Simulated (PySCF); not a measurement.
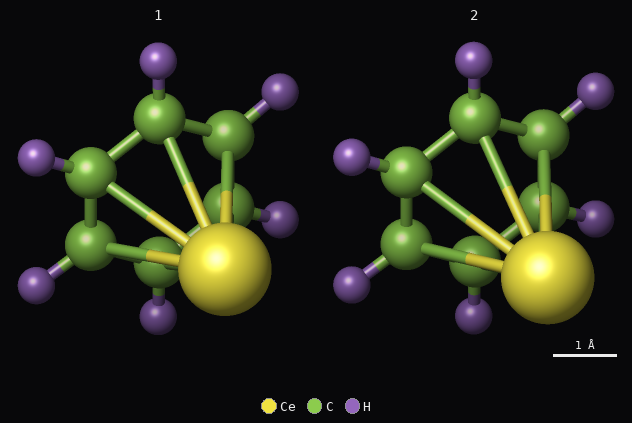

Two geometries of C₆H₆Ce (charge +2), drawn at one scale. One is the start of a relaxation, the other its converged end. The picture is a ball-and-stick view, seen at a tilt.

Level of theory: RKS PBE0, Ce lcecp-0-SVP with ECP48, C def2-SVP, H def2-SVP; non-relativistic Hamiltonian with scalar-relativistic core potentials; density fitting (PySCF). Set-up: symmetry kept (C6v).

**Which geometry has the lower energy?**

Structure 2 is the relaxed one. The atom that moves furthest after the best rigid fit is the Ce atom (0.26 Å). By element the largest moves are Ce 0.26 Å, C 0.02 Å, H 0.02 Å. Among the contacts that change: C–Ce 2.827 → 3.070 Å, C–C 1.410 → 1.406 Å, C–H 1.091 → 1.095 Å. Bond angles that change, for instance: C–Ce–C 59.8° → 54.5°, C–Ce–C 51.2° → 46.7°, Ce–C–H 122.5° → 119.8°. The energy falls by 28.7 kJ/mol in 7 geometry steps. Largest force component: 2.4 eV/Å at the start, 0.0039 eV/Å at the end.

Timing: the PySCF run behind this (13 atoms in its input) took 1.8 min on 4 threads of Intel Xeon at 2.5 GHz (Skylake/Cascade Lake). The host was shared with other jobs, which can slow a run.
